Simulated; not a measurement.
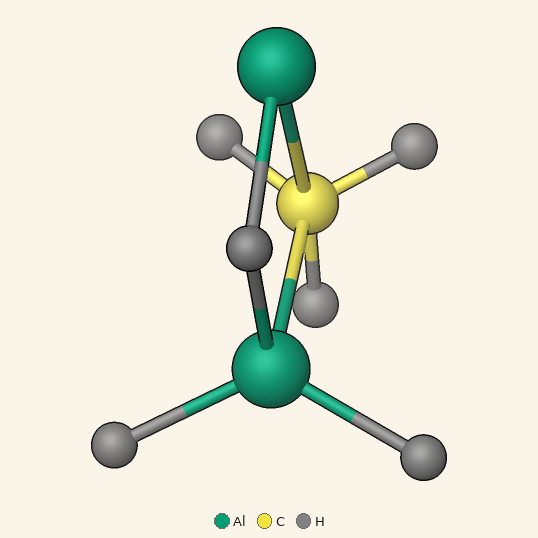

Computed geometry: PBE0-D4/def2-TZVP optimisation. No frequency run is at hand to confirm it as a minimum. Method: RKS PBE-D4/def2-TZVPP.

Question: Give the dispersion correction at this level.

Answer: −17.2 kJ/mol.

Timing: the PBE-D4/def2-TZVPP run behind this (9 atoms in its input) needed 2.5 s of wall time on 2 threads of Arm Neoverse V2. The host was shared, so the time is rough. The program was a development build.
